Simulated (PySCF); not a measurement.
# NMR shielding calculation, with input and output: CH$_{11}$NSi$_{3}$

CH$_{11}$NSi$_{3}$, computed with GIAO PBE0/pcSseg-1 NMR shielding, non-relativistic, gas phase (PySCF 2.14.0).

The geometry comes from this level: GFN2-xTB, NEB image 0 of 0 to 8. It belongs to a series of runs on one base structure; here: NEB image 0 of 0 to 8. Figures and captions count atoms from 1; the log counts them from 0 in places.

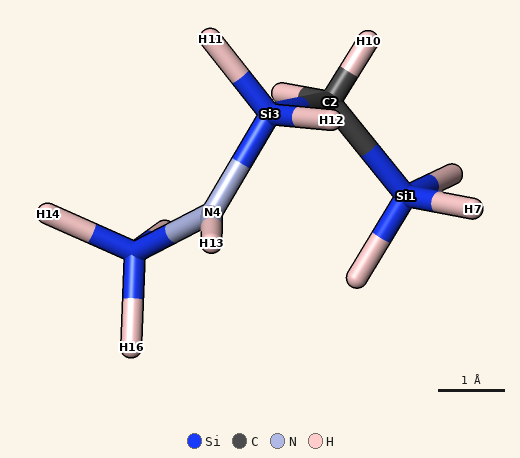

Figure 1. The structure (stick view, seen at a tilt; atoms are numbered from 1 in the order of the input). Bond lengths as drawn: C–H 1.09 Å, C–Si 1.89 to 1.90 Å, H–N 1.01 Å, H–Si 1.46 to 1.47 Å and N–Si 1.73 Å.

**Input file**
```
{"job": {"kind": "nmr", "xc": "PBE0", "basis": "pcSseg-1", "pop": false}, "charge": 0, "multiplicity": 1}
Si    -2.158600     0.559100     0.604600
C     -1.139300    -0.116500    -0.845200
Si     0.230400    -1.340100    -0.379100
N      1.283800    -0.615700     0.793200
Si     2.159200     0.875500     0.730800
H     -3.226300     1.421000     0.077200
H     -2.781000    -0.544600     1.342000
H     -1.325100     1.349400     1.511200
H     -0.697600     0.720600    -1.385300
H     -1.807400    -0.609400    -1.551500
H      0.977000    -1.729600    -1.588300
H     -0.313700    -2.537700     0.270900
H      1.617200    -1.257000     1.493700
H      3.395900     0.748700    -0.053800
H      1.291400     1.876800     0.116900
H      2.486600     1.208400     2.118800
```

The first line tells a small driver script what to run in PySCF; the rest is the geometry in Å.

Machine: 1 CPU thread, shared host.

Launched with:
```bash
OMP_NUM_THREADS=1 python <driver script> task.json out
```

**Output**
```
coarse grid: 13840 points
cycle   1  E = -967.3756889237  dE =  2.867e-02  |g| = 5.200e-01  |ddm| = 3.482e+00
cycle   2  E = -967.3220737667  dE =  5.362e-02  |g| = 7.008e-01  |ddm| = 1.016e+00
cycle   3  E = -967.4343119255  dE = -1.122e-01  |g| = 6.454e-02  |ddm| = 6.720e-01
cycle   4  E = -967.4350681440  dE = -7.562e-04  |g| = 2.891e-02  |ddm| = 7.937e-02
cycle   5  E = -967.4352677036  dE = -1.996e-04  |g| = 5.974e-03  |ddm| = 2.906e-02
cycle   6  E = -967.4352764563  dE = -8.753e-06  |g| = 7.534e-04  |ddm| = 6.891e-03
final grid: 117072 points
cycle   7  E = -967.4595582794  dE = -1.610e-05  |g| = 5.989e-03  |ddm| = 1.676e-02
cycle   8  E = -967.4595507502  dE =  7.529e-06  |g| = 8.229e-03  |ddm| = 1.203e-02
cycle   9  E = -967.4595665627  dE = -1.581e-05  |g| = 5.039e-04  |ddm| = 7.017e-03
cycle  10  E = -967.4595665994  dE = -3.670e-08  |g| = 2.329e-04  |ddm| = 5.656e-04
cycle  11  E = -967.4595666121  dE = -1.267e-08  |g| = 3.136e-05  |ddm| = 2.086e-04
cycle  12  E = -967.4595666123  dE = -2.199e-10  |g| = 7.160e-06  |ddm| = 4.360e-05
```

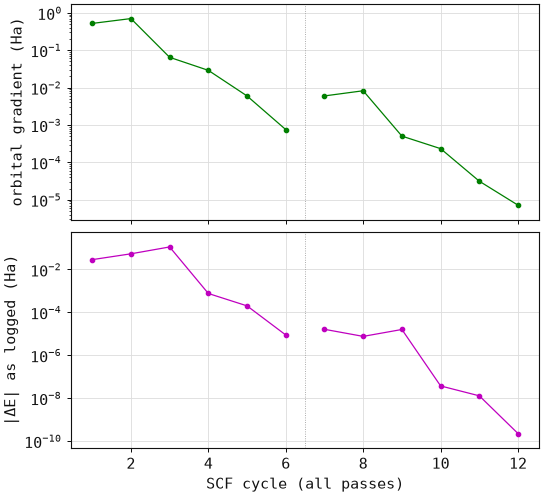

Figure 2. Convergence of the self-consistent field: orbital gradient and size of the energy change against the SCF cycle. The dotted line marks the change from a coarse to the final integration grid. The first 6 cycles use a coarse grid, the final grid takes over at cycle 7, and the field converges after 12 cycles in all.

```
converged SCF energy = -967.4595666123

GIAO shielding tensors (ppm)
atom      isotropic    diamagn.    paramagn.     s11        s22        s33       span
  0 Si     425.230     879.991    -454.761    399.685    408.580    467.424     67.739
  1 C      196.937     259.239     -62.302    186.433    197.257    207.120     20.687
  2 Si     379.287     880.679    -501.392    333.537    379.724    424.601     91.064
  3 N      268.560     324.069     -55.508    245.925    254.249    305.507     59.582
  4 Si     408.778     879.897    -471.118    364.861    394.203    467.271    102.410
  5 H       27.604      28.706      -1.102     24.031     25.260     33.520      9.489
  6 H       27.795      29.321      -1.525     24.433     25.829     33.124      8.691
  7 H       27.630      30.121      -2.491     23.607     27.501     31.782      8.175
  8 H       31.275      34.002      -2.727     27.062     28.795     37.969     10.907
  9 H       32.157      31.097       1.061     26.755     28.884     40.833     14.079
 10 H       26.484      29.643      -3.159     22.221     25.050     32.181      9.960
 11 H       26.906      30.241      -3.334     23.518     25.278     31.923      8.405
 12 H       32.180      31.886       0.294     22.817     28.916     44.808     21.991
 13 H       26.935      28.745      -1.810     23.133     24.778     32.893      9.760
 14 H       27.140      31.162      -4.022     23.081     27.666     30.673      7.592
 15 H       27.008      29.035      -2.027     23.457     25.063     32.504      9.047
```

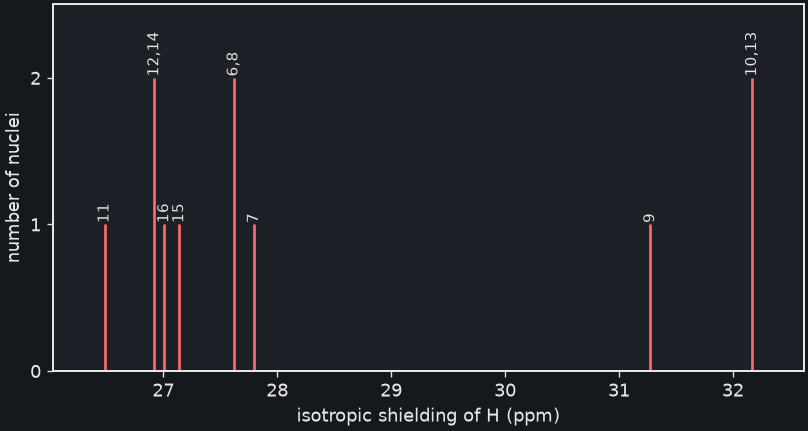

Figure 3. Isotropic shieldings of the hydrogen nuclei in this fixed geometry, labelled by atom number; shielding grows to the right, so chemical shift grows to the left. The least shielded is H11 (26.5 ppm), the most shielded H13 (32.2 ppm).

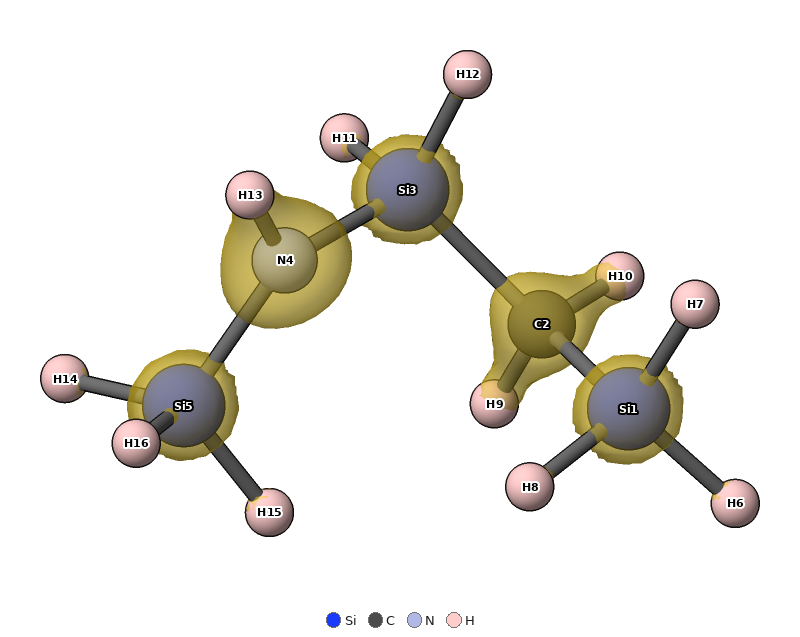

Figure 4. Isosurface of the total electron density at 1.5 e/Å³ (yellow), seen at a tilt. At this value the surface falls into 13 separate pieces. It is pinched off along the Si–N (1.73 Å) and C–Si (1.89 Å) contacts. On the grid the lowest density along these lines, outside the cores, is 0.9 e/Å³ (Si–N, 1.73 Å), 0.77 e/Å³ (C–Si, 1.89 Å), 2.2 e/Å³ (N–H, 1.01 Å) and 1.8 e/Å³ (C–H, 1.09 Å).

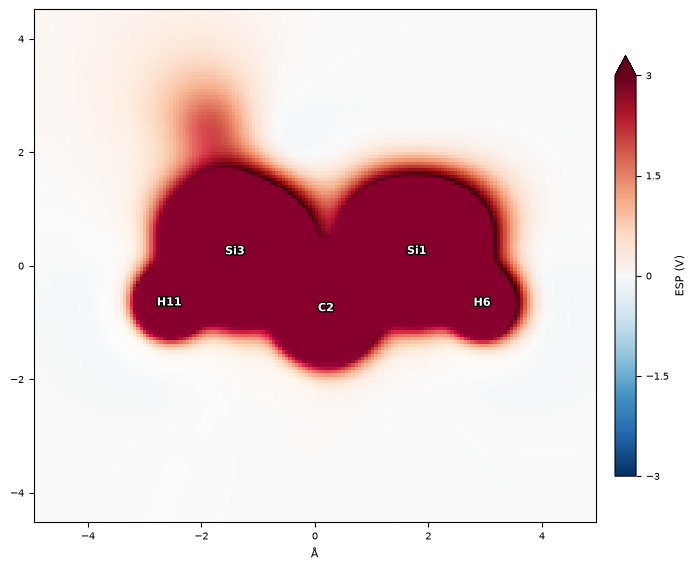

Figure 5. Electrostatic potential on the plane of atoms C2, Si1 and H6. The potential has no marked negative region in this plane.

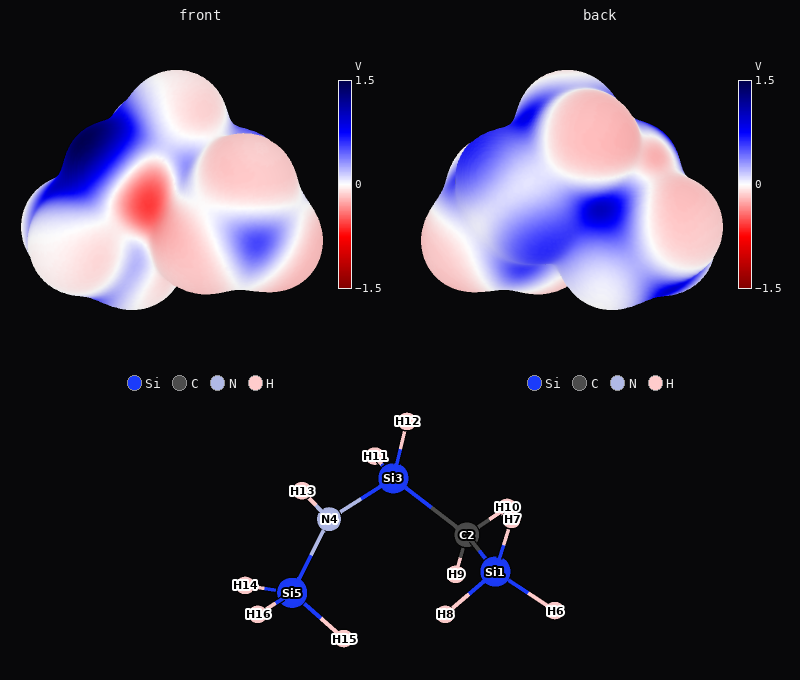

Figure 6. The electrostatic potential painted on the density surface at 0.001 e/bohr³, seen at a tilt and from behind; red is negative and blue positive. The bare structure is drawn below in the same view. Its dipole moment is 0.54 D.

**Key numbers**

| quantity | value |
| --- | --- |
| outcome | converged |
| total energy | −967.459567 hartree |
| HOMO | −7.34 eV |
| LUMO | 0.28 eV |
| dipole moment | 0.54 D |
| isotropic shielding, Si | 379.3 to 425.2 ppm |
| isotropic shielding, C | 196.9 ppm |
| isotropic shielding, N | 268.6 ppm |
| isotropic shielding, H | 26.5 to 32.2 ppm |
| wall time | 77 s |
| peak memory | 0.75 GiB |

Hardware: one thread of Intel Xeon at 2.5 GHz. The machine was shared with other jobs.
